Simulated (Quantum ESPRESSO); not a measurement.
# The band structure of SnS₂

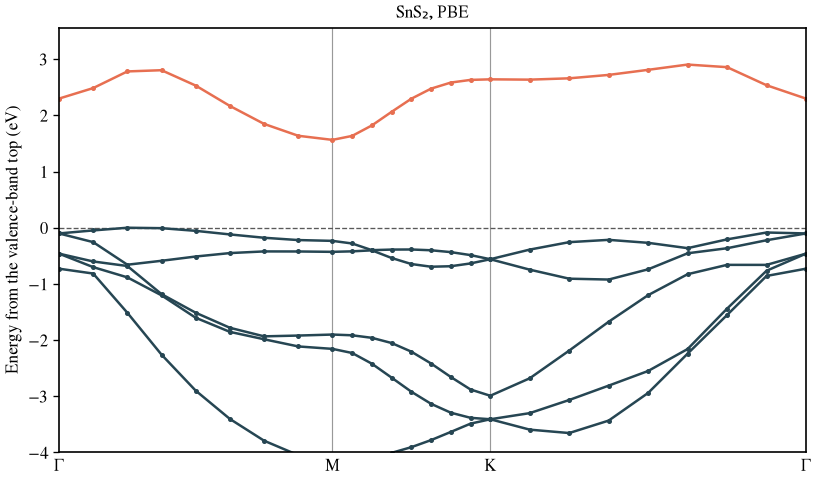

A single layer of SnS₂ with a hexagonal cell, 3.0 Å from its lowest to its highest nuclei; a = 3.705 Å in the plane. The plot shows bands taken from a PBE calculation by Quantum ESPRESSO (a plane-wave cutoff of 1143 eV). Dots are the computed points. Zero is the top of the valence band.

Along this path the valence-band top lies between Γ and M (about 25 % of the way from Γ) and the conduction-band bottom at M. That makes an indirect gap of 1.56 eV. Vertical transitions start at 1.80 eV, at M. PBE as a rule gives too small a gap, so the measured one is probably larger. Spin–orbit coupling is left out.

| point | highest filled (eV) | lowest empty (eV) | difference (eV) |
| --- | --- | --- | --- |
| Γ | −0.10 | 2.30 | 2.40 |
| M | −0.23 | 1.56 | 1.80 |
| K | −0.56 | 2.64 | 3.20 |

Measured cost of this study's runs, whether or not they are used above (Quantum ESPRESSO's pw.x, PBE, SnS2, 3 atoms, cutoff 84 Ry), all on 8 MPI ranks of Arm Neoverse V2, shared host:

| run | k-mesh | wall time |
| --- | --- | --- |
| SCF | 9×9×1 | 16 s |
| bands at fixed density | – | 8.7 s |

Each time is that of one step. Some steps read the files of earlier runs, which need not all be listed here.

[This study's Quantum ESPRESSO runs used version 7.5.]
